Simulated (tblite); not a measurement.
# GFN1-xTB run of CH4S2Si (SMILES SC1[SiH2]S1)

Aim: the solvation energy at fixed shape (GBSA, chcl3) of CH4S2Si at GFN1-xTB, from 2 runs. 

The results are computed with tblite 0.8.0.

7 further runs of the same task are left out: 1 that didn't finish, 6 set aside as unsound or not needed.

### 1 The molecule

The species is CH4S2Si (8 atoms), meant as a singlet with charge 0. As SMILES, `SC1[SiH2]S1`. Geometry: a rough force-field guess. This is one conformer, not always the lowest.

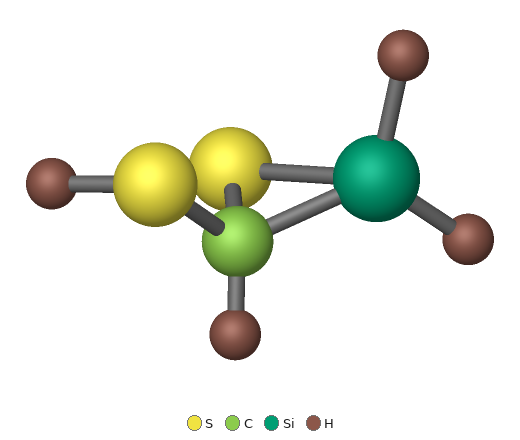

The structure, seen from a chosen angle (sulfur yellow, carbon green, silicon teal, hydrogen brown).

### 2 Energy and gradient at GFN1-xTB

start.xyz

```xyz
8

S      0.103500     1.751800    -0.702400
C     -0.433800     0.398700     0.191300
Si     0.791200    -0.872000     0.508300
S     -0.880800    -0.902200    -0.754000
H     -1.025800     1.866900    -1.521700
H     -1.064600     0.654800     1.035600
H      1.991100    -1.099600    -0.398100
H      0.611100    -1.855600     1.585100
```

calc.py

```python
import json
import numpy as np
from tblite.interface import Calculator
from tblite.interface import symbols_to_numbers

symbols = list(map(str, np.loadtxt("start.xyz", skiprows=2, usecols=0, dtype=str, ndmin=1)))
numbers = np.array(symbols_to_numbers(symbols))
positions = np.loadtxt("start.xyz", skiprows=2, usecols=(1, 2, 3), ndmin=2) / 0.5291772

tb = Calculator("GFN1-xTB", numbers, positions, charge=0, uhf=0)
tb.set("verbosity", 0)
wfn = tb.singlepoint()

print(f"Total energy: {wfn.get('energy') * 27.211386:.8f} eV")
eps = np.atleast_2d(wfn.get("orbital-energies")) * 27.211386
occ = np.atleast_2d(wfn.get("orbital-occupations"))
filled = occ.sum(axis=0) if eps.shape[0] == 1 else occ[0]
homo = np.nonzero(filled > 0.5)[0].max()
print(f"HOMO {eps[0, homo]:.4f} eV")
if homo + 1 < eps.shape[1]:
    print(f"LUMO {eps[0, homo + 1]:.4f} eV, gap {eps[0, homo + 1] - eps[0, homo]:.4f} eV")
mu = wfn.get("dipole") * 2.541746
print(f"|mu|: {np.linalg.norm(mu):.4f} D, components " + " ".join(f"{c:.4f}" for c in mu))
q = wfn.get("charges")
g = wfn.get("gradient")
print("atom     charge      dE/dx        dE/dy        dE/dz   (Eh/bohr)")
for i, s in enumerate(symbols):
    print(f"{s:<2}{i + 1:<3} {q[i]:9.4f} {g[i, 0]:12.7f} {g[i, 1]:12.7f} {g[i, 2]:12.7f}")
print(f"gradient norm {np.linalg.norm(g):.6f} Eh/bohr")
out = {k: np.asarray(wfn.get(k)).tolist() for k in ("energy", "gradient", "charges", "dipole", "orbital-energies", "orbital-occupations")}
out.update(symbols=symbols, positions=(positions * 0.529177210903).tolist())
json.dump(out, open("results.json", "w"))
```

Run with:

```
$ python calc.py
```

The log of the run:

```text
Total energy: -366.46562269 eV
HOMO -10.3778 eV
LUMO -6.7393 eV, gap 3.6385 eV
|mu|: 2.4862 D, components 0.8314 0.4460 2.3002
atom     charge      dE/dx        dE/dy        dE/dz   (Eh/bohr)
S 1     -0.1764    0.0029488   -0.0565376    0.0420139
C 2      0.0654   -0.0043988   -0.0691128   -0.0850365
Si3      0.2554   -0.0263111    0.0520184    0.0238876
S 4     -0.1792    0.0291051    0.0944502    0.0511354
H 5      0.1055   -0.0215720    0.0016992   -0.0143907
H 6      0.0189    0.0133451   -0.0058302   -0.0007180
H 7     -0.0447    0.0131890   -0.0076812   -0.0196614
H 8     -0.0449   -0.0063060   -0.0090059    0.0027698
gradient norm 0.187043 Eh/bohr
```

It took 0.22 s on 1 thread of Intel Xeon Platinum 8259CL at 2.50GHz (Skylake/Cascade Lake), shared host.

### 3 The polarisability at GFN1-xTB (GBSA chcl3)

geom.xyz

```xyz
8
start geometry
S      0.103500     1.751800    -0.702400
C     -0.433800     0.398700     0.191300
Si     0.791200    -0.872000     0.508300
S     -0.880800    -0.902200    -0.754000
H     -1.025800     1.866900    -1.521700
H     -1.064600     0.654800     1.035600
H      1.991100    -1.099600    -0.398100
H      0.611100    -1.855600     1.585100
```

xtb_job.py

```python
import json
import numpy as np
from tblite.interface import Calculator
from tblite.library import ffi
from tblite.interface import symbols_to_numbers

symbols = list(map(str, np.loadtxt("geom.xyz", skiprows=2, usecols=0, dtype=str, ndmin=1)))
numbers = np.array(symbols_to_numbers(symbols))
positions = np.loadtxt("geom.xyz", skiprows=2, usecols=(1, 2, 3), ndmin=2) / 0.5291772

def dipole(field):
    calculator = Calculator("GFN1-xTB", numbers, positions, charge=0, uhf=0)
    calculator.set("verbosity", 0)
    calculator.set("accuracy", 0.01)
    calculator.add("gbsa-solvation", "chcl3")
    calculator.add("electric-field", ffi.new("double[3]", list(field)))
    return calculator.singlepoint()

F = 0.001  # field step, atomic units
sp = dipole([0.0, 0.0, 0.0])
alpha = np.array([(dipole(F * v).get('dipole') - dipole(-F * v).get('dipole')) / (2 * F) for v in np.eye(3)])
print(f"E = {sp.get('energy'):.8f} Eh")
print("polarizability tensor (bohr^3)")
for row in alpha:
    print("".join(f"{v:12.4f}" for v in row))
w = np.linalg.eigvalsh((alpha + alpha.T) / 2)
print("principal values", np.round(w, 3), " isotropic %.3f" % w.mean())
out = {k: np.asarray(sp.get(k)).tolist() for k in ("energy", "gradient", "charges", "dipole", "orbital-energies", "orbital-occupations")}
out.update(symbols=symbols, positions=(positions * 0.529177210903).tolist(), alpha=alpha.tolist())
json.dump(out, open("results.json", "w"))
```

Run with:

```
$ python xtb_job.py
```

The log of the run:

```text
E = -13.47497331 Eh
polarizability tensor (bohr^3)
     92.7714     -8.9451     18.2373
     -8.9453     87.3076    -11.5036
     18.2369    -11.5030     85.1970
principal values [ 69.5    80.812 114.964]  isotropic 88.425
```

Run time: 0.22 s. Hardware: 1 thread of Intel Xeon Platinum 8259CL at 2.50GHz (Skylake/Cascade Lake), shared host.

### 4 Results

At GFN1-xTB:

| quantity | value |
| --- | --- |
| gas phase: total energy | -13.46736 Eh |
| gas phase: dipole moment | 2.49 D |
| gas phase: HOMO energy | -10.38 eV |
| gas phase: LUMO energy | -6.74 eV |
| gas phase: HOMO–LUMO gap | 3.64 eV |
| gas phase: largest force on an atom | 5.722 eV/Å |
| GBSA, chcl3: total energy | -13.47497 Eh |
| GBSA, chcl3: dipole moment | 2.53 D |
| GBSA, chcl3: HOMO energy | -10.29 eV |
| GBSA, chcl3: LUMO energy | -6.64 eV |
| GBSA, chcl3: HOMO–LUMO gap | 3.65 eV |
| GBSA, chcl3: largest force on an atom | 5.788 eV/Å |
| GBSA, chcl3: mean static polarisability | 88.4 bohr³ |
| energy change from gas to solvent at fixed shape | -0.207 eV |

In words: The solvent model (GBSA, chcl3) lowers the energy by 0.21 eV (−20.0 kJ/mol) at the same shape. The largest force (GBSA, chcl3) is 5.79 eV/Å: the shape isn't a stationary point for this species at this level. The largest force (gas phase) is 5.72 eV/Å: the shape isn't a stationary point for this species at this level. Mulliken charges (GBSA, chcl3) run from -0.19 on S4 to +0.26 on Si3.
